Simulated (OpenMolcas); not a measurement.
CH2ClNSi: excited-state calculation (part 1 of 2)

The run: excited-state calculation of CH2ClNSi, SMILES N#C[SiH2]Cl. Method and program: CIS/6-31G, RHF (OpenMolcas 26.06).

The geometry comes from this level: PBE0-D4/def2-TZVP.

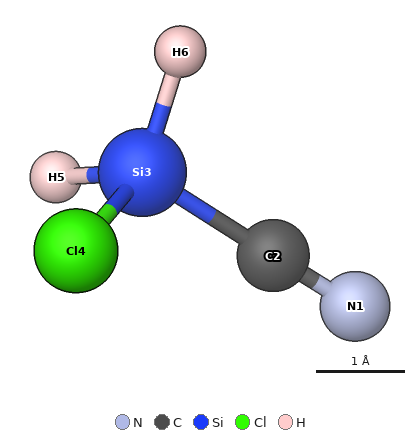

**Figure 1.** The input geometry (ball-and-stick view, seen at a tilt; atoms are numbered from 1 in the order of the input). Bond lengths as drawn: Cl–Si 2.03 Å, C–N 1.15 Å, C–Si 1.85 Å and H–Si 1.47 Å.

The input
```
&gateway
  coord
  6
  bohr
  N      1.35757925    -4.12281549     1.64670734
  C      0.77762230    -2.16846073     0.88514772
  Si    -0.09902165     0.98511423    -0.31596221
  Cl    -3.57309416     0.73396963    -1.94320537
  H      1.79883030     1.72437509    -2.21834950
  H     -0.18273652     2.72687480     1.85797873
  basis = 6-31G
  group = NoSym

&seward

&rasscf
  fileorb = $CurrDir/step1.ScfOrb
  spin = 1
  nactel = 22 1 1
  inactive = 12
  ras1 = 11
  ras2 = 0
  ras3 = 25
  ciroot = 3 3 1
  orblisting = Nothing
  cionly
```

Machine: 1 thread of Intel Xeon (Granite Rapids), 64 GiB of memory available, shared host.

Run as:
```bash
export MOLCAS_MEM=1860
pymolcas step2.inp > step2.log
```

The program's output
```
--- Start Module: gateway ---

                                              &GATEWAY

                       available to each process: 1.9 GB of memory, 1 thread

++    Symmetry information:
      ---------------------

                    Character Table for C1

                             E
                    a        1  x, y, xy, Rz, z, xz, Ry, yz, Rx, I
--

++    Basis set information:
      ----------------------

      Basis set label: N.6-31G.........

      Electronic valence basis set:
      ------------------
      Associated Effective Charge   7.000000 au
      Associated Actual Charge      7.000000 au
      Nuclear Model: Point charge

      Shell  nPrim  nBasis  Cartesian Spherical Contaminant
         s      10       3        X
         p       4       2        X

      Basis set label: C.6-31G.........

      Electronic valence basis set:
      ------------------
      Associated Effective Charge   6.000000 au
      Associated Actual Charge      6.000000 au
      Nuclear Model: Point charge

      Shell  nPrim  nBasis  Cartesian Spherical Contaminant
         s      10       3        X
         p       4       2        X

      Basis set label: SI.6-31G.........

      Electronic valence basis set:
      ------------------
      Associated Effective Charge  14.000000 au
      Associated Actual Charge     14.000000 au
      Nuclear Model: Point charge

      Shell  nPrim  nBasis  Cartesian Spherical Contaminant
         s      16       4        X
         p      10       3        X

      Basis set label: CL.6-31G.........

      Electronic valence basis set:
      ------------------
      Associated Effective Charge  17.000000 au
      Associated Actual Charge     17.000000 au
      Nuclear Model: Point charge

      Shell  nPrim  nBasis  Cartesian Spherical Contaminant
         s      16       4        X
         p      10       3        X

      Basis set label: H.6-31G.........

      Electronic valence basis set:
      ------------------
      Associated Effective Charge   1.000000 au
      Associated Actual Charge      1.000000 au
      Nuclear Model: Point charge

      Shell  nPrim  nBasis  Cartesian Spherical Contaminant
         s       4       2        X
--

++    Molecular structure info:
      -------------------------

                    ************************************************
                    **** Cartesian Coordinates / bohr, angstrom ****
                    ************************************************

     Center  Label                x              y              z                     x              y              z
        1      N1               1.357579      -4.122815       1.646707              0.718400      -2.181700       0.871400
        2      C2               0.777622      -2.168461       0.885148              0.411500      -1.147500       0.468400
        3      SI3             -0.099022       0.985114      -0.315962             -0.052400       0.521300      -0.167200
        4      CL4             -3.573094       0.733970      -1.943205             -1.890800       0.388400      -1.028300
        5      H5               1.798830       1.724375      -2.218349              0.951900       0.912500      -1.173900
        6      H6              -0.182737       2.726875       1.857979             -0.096700       1.443000       0.983200

                    ***************************************
                    *    InterNuclear Distances / bohr    *
                    ***************************************

               1 N1            2 C2            3 SI3           4 CL4           5 H5            6 H6
    1 N1       0.000000
    2 C2       2.176195        0.000000
    3 SI3      5.662570        3.486575        0.000000
    4 CL4      7.796626        5.945790        3.844499        0.000000
    5 H5       7.023034        5.082198        2.787010        5.469386        0.000000
    6 H6       7.023921        5.082617        2.786890        5.469479        4.641989        0.000000

                    *******************************************
                    *    InterNuclear Distances / angstrom    *
                    *******************************************

               1 N1            2 C2            3 SI3           4 CL4           5 H5            6 H6
    1 N1       0.000000
    2 C2       1.151593        0.000000
    3 SI3      2.996503        1.845016        0.000000
    4 CL4      4.125797        3.146376        2.034421        0.000000
    5 H5       3.716429        2.689383        1.474822        2.894274        0.000000
    6 H6       3.716899        2.689605        1.474759        2.894323        2.456435        0.000000

                    **************************************
                    *    Valence Bond Angles / degree    *
                    **************************************
                          Atom centers                 Phi
                      5 H5       3 SI3      6 H6       112.78
--

            Nuclear Potential Energy            175.85643850 au

--- Stop Module: gateway /rc=_RC_ALL_IS_WELL_ ---

--- Start Module: seward ---

                                              &SEWARD

                       available to each process: 1.9 GB of memory, 1 thread

               SEWARD will generate:
                  Multipole Moment integrals up to order  2
                  Kinetic Energy integrals
                  Nuclear Attraction integrals (point charge)
                  One-Electron Hamiltonian integrals
                  Velocity integrals
                  Orbital angular momentum around ( -1.0746  -0.2863  -0.4779 )
                  Velocity quadrupole around ( -1.0746  -0.2863  -0.4779 )
                  Two-Electron Repulsion integrals

                   Integrals are discarded if absolute value <: 1.00E-14
                   Integral cutoff threshold is set to       <: 1.00E-16

            Nuclear Potential Energy            175.85643850 au

      Basis set specifications :
      Symmetry species         a
      Basis functions           48

--- Stop Module: seward /rc=_RC_ALL_IS_WELL_ ---

--- Start Module: rasscf ---

                                              &RASSCF

                       available to each process: 1.9 GB of memory, 1 thread

      Header of the ONEINT file:
      --------------------------

      OrdInt status: non-squared

      Cartesian coordinates in angstrom:
      -----------------------------------------------------
      No.  Label        X            Y            Z
      -----------------------------------------------------
       1   N1         0.71840000  -2.18170000   0.87140000
       2   C2         0.41150000  -1.14750000   0.46840000
       3   SI3       -0.05240000   0.52130000  -0.16720000
       4   CL4       -1.89080000   0.38840000  -1.02830000
       5   H5         0.95190000   0.91250000  -1.17390000
       6   H6        -0.09670000   1.44300000   0.98320000
      -----------------------------------------------------
      Nuclear repulsion energy =  175.85643850

++    Wave function specifications:
      -----------------------------

      Number of closed shell electrons          24
      Number of electrons in active shells      22
      Max number of holes in RAS1 space          1
      Max nr of electrons in RAS3 space          1
      Number of inactive orbitals               12
      Number of active orbitals                 36
      Number of secondary orbitals               0
      Spin quantum number                      0.0
      State symmetry                             1
--

++    Orbital specifications:
      -----------------------

      Symmetry species                           1
                                                 a
      Frozen orbitals                            0
      Inactive orbitals                         12
      Active orbitals                           36
      RAS1 orbitals                             11
      RAS2 orbitals                              0
      RAS3 orbitals                             25
      Secondary orbitals                         0
      Deleted orbitals                           0
      Number of basis functions                 48
--

++    CI expansion specifications:
      ----------------------------

      Number of CSFs                           276
      Number of spin combinations              276
      Number of determinants                   551
      Number of root(s) required                 3
      Root chosen for geometry opt.              3
      CI roots used                              1     2     3
      weights                                0.333 0.333 0.333
      highest root included in the CI            3
      max. size of the explicit Hamiltonian    200
--

++    Optimization specifications:
      ----------------------------

      RASSCF algorithm: Conventional
      Maximum number of macro iterations       200
      Maximum number of SX iterations          100
      Threshold for RASSCF energy            1.000E-08
      Threshold for max MO rotation          1.000E-01
      Threshold for max BLB element          1.000E-04
      Level shift parameter                  5.000E-01
      Make Quasi-Newton update
--

      The MO-coefficients are taken from the file:
      step1.ScfOrb
      Title: SCF orbitals

      Total molecular charge    0.00

      ************************************************************************************************************************
      *                                            Wave function control section                                             *
      ************************************************************************************************************************

                                         CASCI only, no orbital optimization will be done.
                                         -------------------------------------------------

          iter iter root      energy       change     param      element    value   shift minimum  type update hh:mm:ss
 Nr of preliminary CI iterations:   6
        1   1    0    0  -841.62245591    0.00E+00   0.00E+00   21  39 1  1.78E-02*  0.00   0.00    SX    NO    0:00:00
```

Run time: the OpenMolcas run behind this (6 atoms in its input) took 2.3 s of wall time on one thread of Intel Xeon 6975P-C (Granite Rapids). The machine was shared, so the time is rough.
